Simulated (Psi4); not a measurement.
# HF-3c/MINIX (density fitting, scan variable a3) run of HOF (hypofluorous acid)

Wanted: the energy along one coordinate of HOF (hypofluorous acid). 

The calculation is run with Psi4 1.11.

## (1) The molecule

HOF has 3 atoms, charge 0, and is taken as a singlet. SMILES: `OF`. The coordinates come from a GFN2-xTB relaxation.

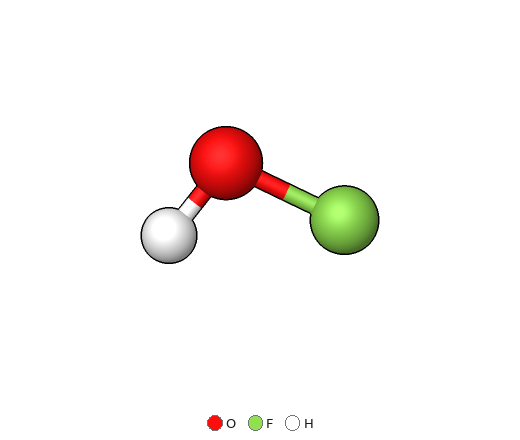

The structure, seen from a chosen angle (oxygen red, fluorine green, hydrogen white).

## (2) The energy along one coordinate at HF-3c/MINIX (density fitting, scan variable a3)

Contents of fho.inp:

```
memory 1600 MB

molecule geom {
  0 1
  O
  F 1 R2
  H 1 R3 2 A3

  R2 = 1.385839
  R3 = 0.971072
  A3 = 102.34867
  symmetry c1
}


values = [87.3, 91.1, 94.8, 98.6, 102.3, 106.1, 109.8, 113.6, 117.3]
energies = []
for x in values:
    geom.A3 = x
    energies.append(energy('hf-3c'))
    clean()

print_out('        A3   E / Eh          dE / kcal/mol\n')
for x, en in zip(values, energies):
    print_out(f'  {x:8.3f}   {en:14.8f}  {(en - min(energies)) * 627.509474:10.3f}\n')
```

The run is started by

```
psi4 -i fho.inp -o fho.out -n 1
```

fho.out:

```text
[...]
  Running in c1 symmetry.
[...]
  Nuclear repulsion =   34.731349070151964
[...]
  Multiplicity = 1
[...]
  Nalpha       = 9
  Nbeta        = 9
[...]
    Number of basis functions: 11
[...]
   @DF-RHF iter   1:  -173.67820507613729   -7.98575e-01   1.39373e-02 ADIIS/DIIS
[...]
   @DF-RHF iter   8:  -173.70064819934342   -1.08980e-09   4.05026e-07 DIIS
[...]
    Orbital Energies [Eh]
    ---------------------
    Doubly Occupied:
       1A    -26.092313     2A    -20.458806     3A     -1.637514
       4A     -1.278432     5A     -0.740660     6A     -0.693701
       7A     -0.655910     8A     -0.533364     9A     -0.496585
[...]
  @DF-RHF Final Energy:  -173.70064819934342
   => Energetics <=
    Nuclear Repulsion Energy =             34.2051050909741363
    One-Electron Energy =                -310.5231563093129239
    Two-Electron Energy =                 102.6742965161346604
    Total Energy =                       -173.7006481993433908
[...]
 Multipole Moments:
 ------------------------------------------------------------------------------------
     Multipole            Electronic (a.u.)      Nuclear  (a.u.)        Total (a.u.)
 ------------------------------------------------------------------------------------
 L = 1.  Multiply by 2.5417464519 to convert [e a0] to [Debye]
 Dipole X            :          0.0488382           -0.8089791           -0.7601409
 Dipole Y            :         -1.2555782            1.7240927            0.4685145
 Dipole Z            :          0.0000000            0.0000000            0.0000000
 Magnitude           :                                                    0.8929278
[...]
```

Wall time 4.2 s (1 thread of Intel Xeon 6975P-C (Granite Rapids), shared host); peak memory 0.21 GiB.

The scan, from its lowest point:

```csv
H3–O1–F2 (°),energy (kJ/mol)
87.300,28.3
91.100,15.4
94.800,6.7
98.600,1.5
102.300,0.0
106.100,1.8
109.800,6.7
113.600,14.7
117.300,25.3
```

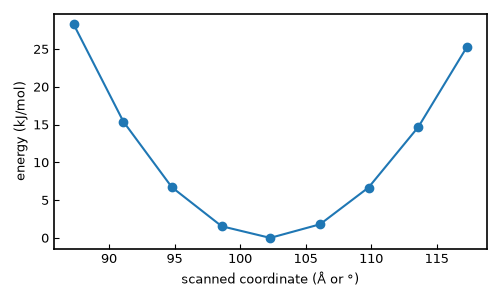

Energy along the scan.
